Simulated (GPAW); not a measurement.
# S/W(100): work function by functional and basis, part 2 of 3

Wanted: work functions and dipole of S/W(100), with the cost of each level.

GPAW 26.7.0; GPAW, PAW setups; slab in vacuum, relaxation (the session's first sound run).

So far, upper work function (eV): step 2 (relaxation) 4.53; step 3 (plane waves, PBE) 4.53.

## Step 4: Self-consistent run: xc = "revPBE"

The same geometry under revPBE, to see how far the functional moves the levels against the vacuum.

The input, run.py:

```python
import json
import numpy as np
from ase import Atoms
from gpaw import GPAW, PW

slab = Atoms(
    ['W', 'W', 'W', 'W', 'W', 'S'],
    positions=[
        [0.00000, 0.00000, 7.00000],
        [1.58000, 1.58000, 8.58000],
        [0.00000, 0.00000, 10.16000],
        [1.58000, 1.58000, 11.69630],
        [0.00000, -0.00000, 13.39630],
        [1.58000, 1.58000, 14.56925]],
    cell=[[3.16, 0.0, 0.0], [0.0, 3.16, 0.0], [0.0, 0.0, 22.01317]],
    pbc=[True, True, False])

slab.calc = GPAW(mode=PW(400), xc='revPBE', kpts={'size': (10, 10, 1), 'gamma': True},
                 occupations={'name': 'fermi-dirac', 'width': 0.1}, nbands='160%',
                 convergence={'density': 1e-05}, maxiter=200,
                 poissonsolver={'dipolelayer': 'xy'},
                 symmetry={'tolerance': 1e-3}, txt='slab.txt')
result = {}
energy = slab.get_potential_energy()
fermi = slab.calc.get_fermi_level()
v = slab.calc.get_electrostatic_potential().mean((0, 1)) - fermi
n = slab.calc.get_pseudo_density().mean((0, 1))
L = slab.cell[2, 2]
z = np.arange(len(v)) * L / len(v)
low, high = slab.positions[:, 2].min(), slab.positions[:, 2].max()
below, above = np.interp([low - 4.8, high + 4.8], z, v)
slopes = [np.interp(x, z, np.gradient(v, z)) for x in (low - 4.8, high + 4.8)]
eps = np.array([[slab.calc.get_eigenvalues(k, s) for k in range(len(slab.calc.get_ibz_k_points()))]
                for s in range(slab.calc.get_number_of_spins())]) - fermi
top, bottom = eps[eps < 0].max(), eps[eps > 0].min()
dipole = slab.get_dipole_moment()[2]
print(f'energy {energy:.4f} eV, Fermi level {fermi:.4f} eV, dipole {dipole:.5f} e A')
print(f'potential 4.8 A off the faces, from the Fermi level: lower {below:.4f} eV, upper {above:.4f} eV')
print(f'slope of the potential there: lower {slopes[0]:.5f}, upper {slopes[1]:.5f} eV/A')
print(f'nearest levels on the mesh: {top:.4f} and {bottom:.4f} eV')
print('magnetic moment', round(slab.get_magnetic_moment(), 3))
result.update(energy=energy, fermi=fermi, dipole=dipole, below=below, above=above, slopes=slopes, edges=[top, bottom],
              z=z.tolist(), v=v.tolist(), n=n.tolist(), positions=slab.positions.tolist(),
              forces=slab.get_forces(apply_constraint=False).tolist(), moments=slab.get_magnetic_moments().tolist())
json.dump(result, open('result.json', 'w'))
```

Command:

```bash
> OMP_NUM_THREADS=1 OPENBLAS_NUM_THREADS=1 python run.py
```

The program printed:

```text
energy -56.9114 eV, Fermi level 3.5874 eV, dipole -0.01648 e A
potential 4.8 A off the faces, from the Fermi level: lower 4.1187 eV, upper 4.4201 eV
slope of the potential there: lower -0.00246, upper 0.00018 eV/A
nearest levels on the mesh: -0.0064 and 0.0192 eV
magnetic moment 0.0
```

Run time: 2.8 min. Hardware: 1 thread of Arm Neoverse V1, shared host; peak memory 0.27 GiB.

This step gave:

| Property | Result |
| --- | --- |
| dipole along the normal | -0.01648 e·Å |
| levels nearest the Fermi level on the mesh | -0.006407, 0.01919 eV from the Fermi level |
| upper work function | 4.420 eV |
| lower work function | 4.119 eV |

The electrostatic potential energy of an electron (without an applied field's), less the Fermi level, planar mean oscillates, so the rows of the table below give means over windows of 1.57 Å about each position, cut where the curve ends. Its maxima inside the range that stand out by 2 % of the span (Å: eV): 7.8: -8.62, 9.3: -9.25, 10.9: -9.84, 12.6: -7.40, 14.0: -13.7. Its minima: 7.0: -20.0, 8.6: -20.7, 10.2: -20.8, 11.6: -20.6, 13.4: -21.8, 14.6: -18.9.

The electrostatic potential energy of an electron (without an applied field's), less the Fermi level, planar mean by z; means over each step:

```
z (Å)  electrostatic potential energy of an electron (without an applied field's), less the Fermi level, planar mean (eV)
 0.79                                                                                                                4.14
 2.35                                                                                                                4.12
 3.92                                                                                                                4.04
 5.49                                                                                                                1.70
 7.06                                                                                                               -13.5
 8.63                                                                                                               -14.6
10.20                                                                                                               -14.9
11.77                                                                                                               -14.4
13.34                                                                                                               -15.8
14.91                                                                                                               -8.53
16.48                                                                                                                4.15
18.05                                                                                                                4.42
19.62                                                                                                                4.42
21.19                                                                                                                4.41
```

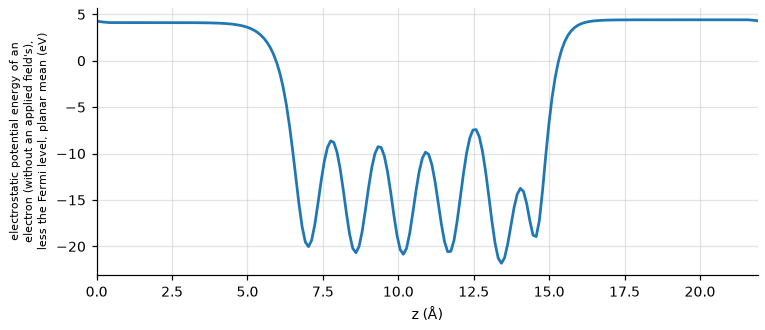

Electrostatic potential energy of an electron (without an applied field's), less the Fermi level, planar mean, plotted against z.

The pseudo valence density, planar mean oscillates, so the rows of the table below give means over windows of 1.68 Å about each position, cut where the curve ends. Its maxima inside the range that stand out by 2 % of the span (Å: e/Å³): 6.9: 1.31, 8.6: 1.36, 10.1: 1.33, 11.7: 1.35, 13.4: 1.38. Its minima: 7.8: 0.530, 9.4: 0.526, 10.9: 0.553, 12.6: 0.460.

Pseudo valence density, planar mean against z; means over each step:

```
z (Å)  pseudo valence density, planar mean (e/Å³)
 2.52                                      1.0e-4
 4.20                                     0.00403
 5.88                                       0.222
 7.56                                       0.891
 9.24                                       0.906
10.92                                       0.942
12.60                                       0.830
14.28                                       0.658
15.96                                      0.0761
17.64                                      4.6e-4
19.32                                      4.3e-6
```

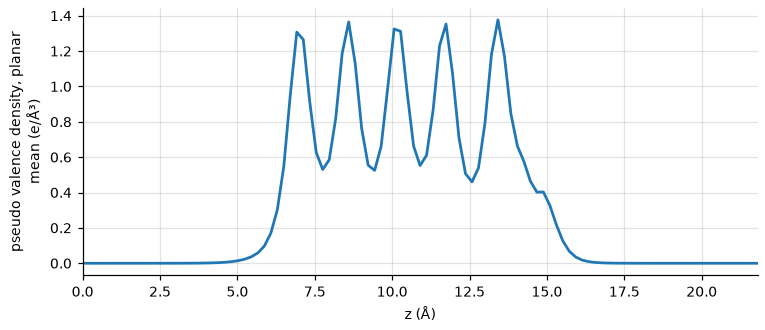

Pseudo valence density, planar mean, plotted against z.

Force by atom:

```
atom  x (eV/Å)  y (eV/Å)  z (eV/Å)  size
  W1      0.00      0.00      1.24  1.24
  W2      0.00      0.00     -1.79  1.79
  W3      0.00      0.00      0.35  0.35
  W4      0.00      0.00      0.04  0.04
  W5      0.00      0.00      0.03  0.03
  S6      0.00      0.00      0.14  0.14
```

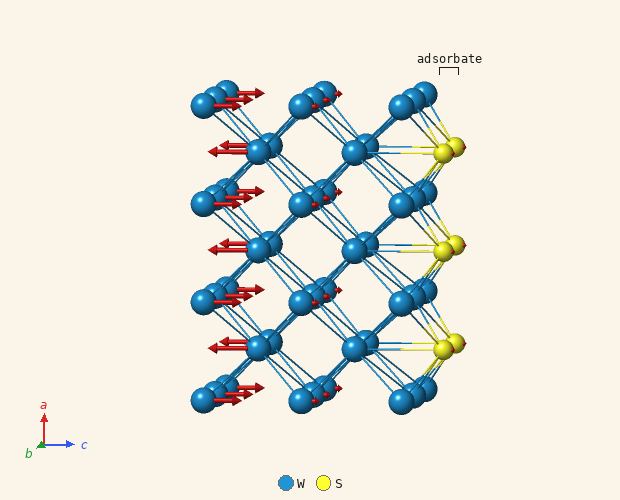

Force as arrows, the longest 1.79 eV/Å. 3×2×1 cells are drawn. Some periodic images of atoms are drawn too.

The upper face's work function is 4.420 eV, against 4.528 eV in the first plane-wave PBE run at this geometry.

## Step 5: Self-consistent run: xc = "LDA"

The same geometry under LDA, to see how far the functional moves the levels against the vacuum.

run.py: that of step 4 with these lines changed.

```diff
@@ -17,3 +17,3 @@
 
-slab.calc = GPAW(mode=PW(400), xc='revPBE', kpts={'size': (10, 10, 1), 'gamma': True},
+slab.calc = GPAW(mode=PW(400), xc='LDA', kpts={'size': (10, 10, 1), 'gamma': True},
                  occupations={'name': 'fermi-dirac', 'width': 0.1}, nbands='160%',
```

The program printed:

```text
energy -65.6725 eV, Fermi level 3.1817 eV, dipole -0.01503 e A
potential 4.8 A off the faces, from the Fermi level: lower 4.5354 eV, upper 4.8102 eV
slope of the potential there: lower -0.00187, upper 0.00014 eV/A
nearest levels on the mesh: -0.0088 and 0.0164 eV
magnetic moment 0.0
```

Wall time 2.6 min (1 thread); peak memory 0.27 GiB.

This step gave:

```yaml
dipole_along_the_normal: -0.01503 e·Å
levels_nearest_the_fermi_level_on_the_mesh: -0.008847, 0.01643 eV from the Fermi level
upper_work_function: 4.810 eV
lower_work_function: 4.535 eV
```

The electrostatic potential energy of an electron (without an applied field's), less the Fermi level, planar mean oscillates, so the rows of the table below give means over windows of 1.57 Å about each position, cut where the curve ends. Its maxima inside the range that stand out by 2 % of the span (Å: eV): 7.8: -8.17, 9.3: -8.79, 10.9: -9.38, 12.6: -6.95, 14.0: -13.3. Its minima: 7.0: -19.6, 8.6: -20.3, 10.2: -20.4, 11.6: -20.1, 13.4: -21.4, 14.6: -18.5.

Electrostatic potential energy of an electron (without an applied field's), less the Fermi level, planar mean against z; means over each step:

```
z (Å)  electrostatic potential energy of an electron (without an applied field's), less the Fermi level, planar mean (eV)
 0.79                                                                                                                4.55
 2.35                                                                                                                4.53
 3.92                                                                                                                4.46
 5.49                                                                                                                2.10
 7.06                                                                                                               -13.1
 8.63                                                                                                               -14.2
10.20                                                                                                               -14.5
11.77                                                                                                               -14.0
13.34                                                                                                               -15.3
14.91                                                                                                               -8.17
16.48                                                                                                                4.53
18.05                                                                                                                4.81
19.62                                                                                                                4.81
21.19                                                                                                                4.80
```

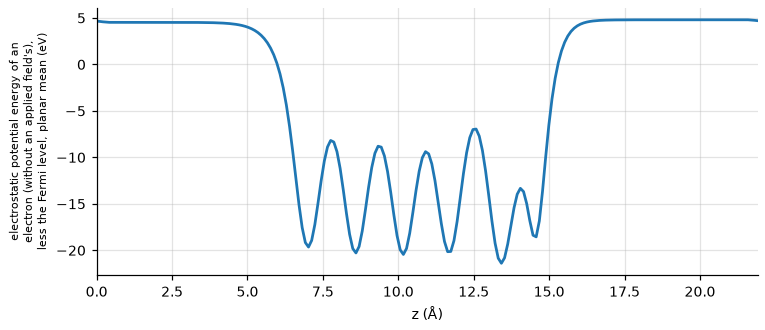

Electrostatic potential energy of an electron (without an applied field's), less the Fermi level, planar mean, plotted against z.

The upper face's work function is 4.810 eV, against 4.528 eV in the first plane-wave PBE run at this geometry.

## Step 6: Self-consistent run: xc = "vdW-DF2"

The same geometry under vdW-DF2, to see how far the functional moves the levels against the vacuum (the van der Waals functionals take revPBE setups).

run.py: that of step 5 with these lines changed.

```diff
@@ -17,3 +17,3 @@
 
-slab.calc = GPAW(mode=PW(400), xc='LDA', kpts={'size': (10, 10, 1), 'gamma': True},
+slab.calc = GPAW(mode=PW(400), xc='vdW-DF2', kpts={'size': (10, 10, 1), 'gamma': True},
                  occupations={'name': 'fermi-dirac', 'width': 0.1}, nbands='160%',
```

The program printed:

```text
energy -829.5033 eV, Fermi level 3.4103 eV, dipole -0.01357 e A
potential 4.8 A off the faces, from the Fermi level: lower 4.6059 eV, upper 4.8549 eV
slope of the potential there: lower -0.00356, upper 0.00030 eV/A
nearest levels on the mesh: -0.0113 and 0.0040 eV
magnetic moment 0.0
```

It took 3 min on 1 thread; peak memory 0.4 GiB.

Numbers from this step:

| Property | Result |
| --- | --- |
| dipole along the normal | -0.01357 e·Å |
| levels nearest the Fermi level on the mesh | -0.01125, 0.004036 eV from the Fermi level |
| upper work function | 4.855 eV |
| lower work function | 4.606 eV |

The upper face's work function is 4.855 eV, against 4.528 eV in the first plane-wave PBE run at this geometry.

## Step 7: OptPBE vdW: xc = "optPBE-vdW"

The same geometry under optPBE-vdW, to see how far the functional moves the levels against the vacuum (the van der Waals functionals take revPBE setups).

run.py: that of step 6 with these lines changed.

```diff
@@ -17,3 +17,3 @@
 
-slab.calc = GPAW(mode=PW(400), xc='vdW-DF2', kpts={'size': (10, 10, 1), 'gamma': True},
+slab.calc = GPAW(mode=PW(400), xc='optPBE-vdW', kpts={'size': (10, 10, 1), 'gamma': True},
                  occupations={'name': 'fermi-dirac', 'width': 0.1}, nbands='160%',
```

The program printed:

```text
energy -148.0923 eV, Fermi level 3.3783 eV, dipole -0.01657 e A
potential 4.8 A off the faces, from the Fermi level: lower 4.4492 eV, upper 4.7527 eV
slope of the potential there: lower -0.00383, upper 0.00026 eV/A
nearest levels on the mesh: -0.0141 and 0.0068 eV
magnetic moment 0.0
```

Elapsed: 2.9 min, on 1 thread; peak memory 0.4 GiB.

This step gave:

```yaml
dipole_along_the_normal: -0.01657 e·Å
levels_nearest_the_fermi_level_on_the_mesh: -0.01413, 0.006796 eV from the Fermi level
upper_work_function: 4.753 eV
lower_work_function: 4.449 eV
```

The upper face's work function is 4.753 eV, against 4.528 eV in the first plane-wave PBE run at this geometry.

## Step 8: Self-consistent run: xc = "RPBE"

The same geometry under RPBE, to see how far the functional moves the levels against the vacuum.

run.py: that of step 7 with these lines changed.

```diff
@@ -17,3 +17,3 @@
 
-slab.calc = GPAW(mode=PW(400), xc='optPBE-vdW', kpts={'size': (10, 10, 1), 'gamma': True},
+slab.calc = GPAW(mode=PW(400), xc='RPBE', kpts={'size': (10, 10, 1), 'gamma': True},
                  occupations={'name': 'fermi-dirac', 'width': 0.1}, nbands='160%',
```

The program printed:

```text
energy -56.3865 eV, Fermi level 3.6054 eV, dipole -0.01761 e A
potential 4.8 A off the faces, from the Fermi level: lower 4.0983 eV, upper 4.4203 eV
slope of the potential there: lower -0.00266, upper 0.00019 eV/A
nearest levels on the mesh: -0.0061 and 0.0199 eV
magnetic moment 0.0
```

It took 2.8 min on 1 thread; peak memory 0.27 GiB.

This step gave:

```yaml
dipole_along_the_normal: -0.01761 e·Å
levels_nearest_the_fermi_level_on_the_mesh: -0.006099, 0.01987 eV from the Fermi level
upper_work_function: 4.420 eV
lower_work_function: 4.098 eV
```

The upper face's work function is 4.420 eV, against 4.528 eV in the first plane-wave PBE run at this geometry.

## Step 9: Real-space grid: mode = "fd"

A real-space grid is a second complete basis, so it checks the plane-wave result.

run.py: that of step 8 with these lines changed.

```diff
@@ -3,3 +3,3 @@
 from ase import Atoms
-from gpaw import GPAW, PW
+from gpaw import GPAW
 
@@ -17,3 +17,3 @@
 
-slab.calc = GPAW(mode=PW(400), xc='RPBE', kpts={'size': (10, 10, 1), 'gamma': True},
+slab.calc = GPAW(mode='fd', h=0.18, xc='PBE', kpts={'size': (10, 10, 1), 'gamma': True},
                  occupations={'name': 'fermi-dirac', 'width': 0.1}, nbands='160%',
```

The program printed:

```text
energy -59.3912 eV, Fermi level -4.3881 eV, dipole -0.01532 e A
potential 4.8 A off the faces, from the Fermi level: lower 4.2484 eV, upper 4.5269 eV
slope of the potential there: lower -0.00207, upper 0.00011 eV/A
nearest levels on the mesh: -0.0067 and 0.0189 eV
magnetic moment 0.0
```

Elapsed: 11 min, on 1 thread; peak memory 1.1 GiB.

This step gave:

| Item | Value |
| --- | --- |
| dipole along the normal | -0.01532 e·Å |
| levels nearest the Fermi level on the mesh | -0.006680, 0.01892 eV from the Fermi level |
| upper work function | 4.527 eV |
| lower work function | 4.248 eV |

The upper face's work function is 4.527 eV, against 4.528 eV in the first plane-wave PBE run at this geometry.

## Step 10: Atomic orbitals: mode = "lcao"

Atom-centred orbitals end a few angstrom from the surface, which tests how much the density's tail matters.

run.py: that of step 9 with these lines changed.

```diff
@@ -17,4 +17,4 @@
 
-slab.calc = GPAW(mode='fd', h=0.18, xc='PBE', kpts={'size': (10, 10, 1), 'gamma': True},
-                 occupations={'name': 'fermi-dirac', 'width': 0.1}, nbands='160%',
+slab.calc = GPAW(mode='lcao', basis='dzp', h=0.18, xc='PBE', kpts={'size': (10, 10, 1), 'gamma': True},
+                 occupations={'name': 'fermi-dirac', 'width': 0.1}, nbands='120%',
                  convergence={'density': 1e-05}, maxiter=200,
```

The program printed:

```text
energy -57.5779 eV, Fermi level -4.3986 eV, dipole -0.01808 e A
potential 4.8 A off the faces, from the Fermi level: lower 4.2347 eV, upper 4.5624 eV
slope of the potential there: lower -0.00059, upper 0.00000 eV/A
nearest levels on the mesh: -0.0168 and 0.0008 eV
magnetic moment 0.0
```

Elapsed: 18 min, on 1 thread; peak memory 0.45 GiB.

This step gave:

```
dipole along the normal                    : -0.01808 e·Å
levels nearest the Fermi level on the mesh : -0.01681, 8.12e-4 eV from the Fermi level
upper work function                        : 4.562 eV
lower work function                        : 4.235 eV
```

The upper face's work function is 4.562 eV, against 4.528 eV in the first plane-wave PBE run at this geometry.

[end of part 2 of 3]

[Logs are printed without paths, hosts, clocks, repeated set-up lines and the standing remarks that a program may print on its own settings, such as how far it seeks lower states.]

[Hosts, paths, dates, database ids (printed as entryN), source tags and the programs' standing remarks are cut or masked in the printed files.]
